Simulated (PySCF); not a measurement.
# Excited-state calculation, with input and output: C6H11P

The run: excited-state calculation of C6H11P. Method and program: TDDFT LC-wPBE/IGLO-II, vertical, gas phase, core orbitals frozen in the response (PySCF 2.14.0).

The geometry comes from this level: GFN2-xTB. It belongs to a series of runs on one base structure; here: LC-wPBE/IGLO-II; 3 states; conv 1e-07.

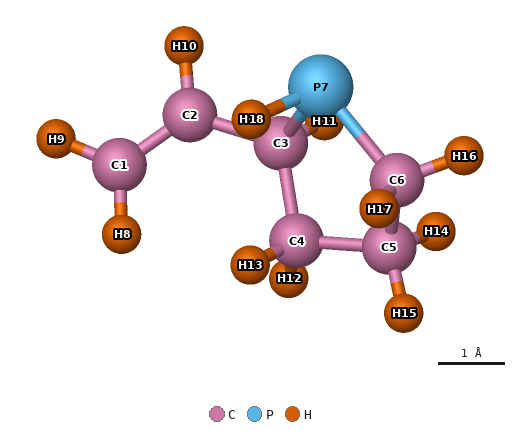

Fig. 1: The input geometry (ball-and-stick view, seen at a tilt; atoms are numbered from 1 in the order of the input). Bond lengths as drawn: C–C 1.32 to 1.53 Å, C–H 1.08 to 1.10 Å, C–P 1.88 to 1.89 Å and H–P 1.41 Å.

## The input
```
{"job": {"kind": "uv", "xc": "LC-wPBE", "basis": "IGLO-II", "nstates": 3, "ntriplets": 5, "tda": false, "scf": {"conv": 1e-07}}, "charge": 0, "multiplicity": 1}
C     -0.604390    -2.470278     1.072848
C     -0.775551    -1.228134     1.488923
C     -0.607589     0.009080     0.676007
C     -0.298380    -0.155117    -0.809142
C      0.068828     1.236261    -1.309714
C      1.105965     1.810489    -0.338703
P      0.802490     1.063779     1.356008
H     -0.331698    -2.712585     0.060099
H     -0.742881    -3.306164     1.737314
H     -1.056376    -1.042299     2.519141
H     -1.513933     0.622239     0.789881
H     -1.152252    -0.568498    -1.348185
H      0.555023    -0.824168    -0.939257
H     -0.823891     1.865722    -1.308764
H      0.460656     1.208602    -2.327342
H      1.033650     2.898374    -0.278305
H      2.123694     1.565606    -0.648148
H      1.747874     0.033407     1.215734
```

The first line tells a small driver script what to run in PySCF; the rest is the geometry in Å.

Launch command:
```bash
OMP_NUM_THREADS=1 python <driver script> task.json out
```

## What the program printed
```
final grid: 138272 points
cycle   1  E = -576.3439646157  dE =  1.208e+00  |g| = 3.214e-01  |ddm| = 3.223e+00
cycle   2  E = -576.3687472458  dE = -2.478e-02  |g| = 1.238e-01  |ddm| = 3.639e-01
cycle   3  E = -576.3716734116  dE = -2.926e-03  |g| = 5.765e-02  |ddm| = 1.301e-01
cycle   4  E = -576.3725213389  dE = -8.479e-04  |g| = 1.755e-02  |ddm| = 6.322e-02
cycle   5  E = -576.3726059154  dE = -8.458e-05  |g| = 4.161e-03  |ddm| = 2.256e-02
cycle   6  E = -576.3726129883  dE = -7.073e-06  |g| = 1.164e-03  |ddm| = 8.214e-03
cycle   7  E = -576.3726137909  dE = -8.026e-07  |g| = 2.908e-04  |ddm| = 3.892e-03
cycle   8  E = -576.3726138489  dE = -5.800e-08  |g| = 1.066e-04  |ddm| = 8.792e-04
converged SCF energy = -576.3726138489

Static polarisability (au): isotropic 85.804, principal 71.307 82.779 103.327

Singlet excitations
state   eV       nm        f      main configurations
  1   6.6853    185.5   0.08157   H->L 0.39, H->L+1 0.35
  2   6.8979    179.7   0.02676   H->L+2 0.62, H->L 0.19
  3   7.3948    167.7   0.46071   H-1->L 0.45, H->L+1 0.21, H->L 0.19

Triplet excitations (Tamm-Dancoff, eV): 4.2866 5.2496 5.5703 7.3730 7.5301
```

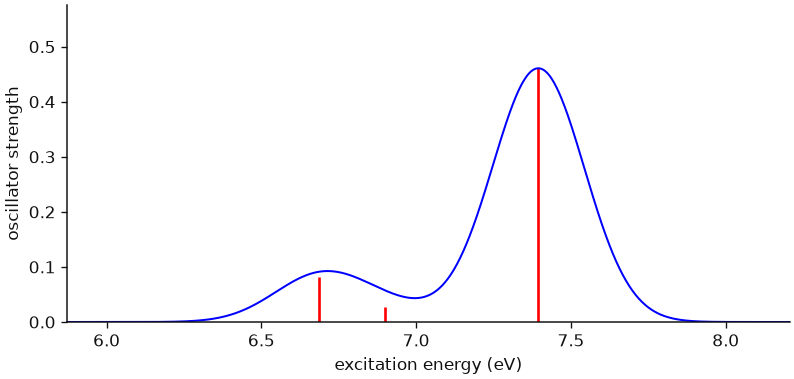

Fig. 2: Computed excitations as sticks (degenerate states added up, dark ones marked on the axis), with a Gaussian envelope of 0.35 eV full width at half maximum, scaled to the tallest. Of the 3 states the lowest lies at 6.69 eV (f = 0.082); the strongest line is at 7.39 eV, or 168 nm (f = 0.461).

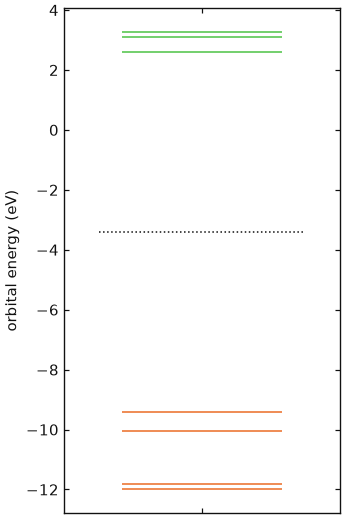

Fig. 3: Orbital energies near the frontier; the dotted line parts filled from empty levels, and levels within 0.02 eV of each other stand side by side. Highest filled −9.40 eV, lowest empty 2.58 eV, 11.98 eV apart.

## Results in brief

- outcome: converged
- total energy: −576.372614 hartree
- HOMO: −9.40 eV
- LUMO: 2.59 eV
- dipole moment: 1.38 D
- mean polarisability: 85.80 a.u.
- lowest singlet excitation: 6.69 eV
- hardware: 1 CPU thread, shared host
- wall time: 42 s
- peak memory: 1 GiB

## Notes

Settings chosen away from the usual ones: LC-wPBE/IGLO-II; 3 states; conv 1e-07.

Hardware used: one thread of Intel Xeon Platinum 8488C. The machine was shared with other jobs.
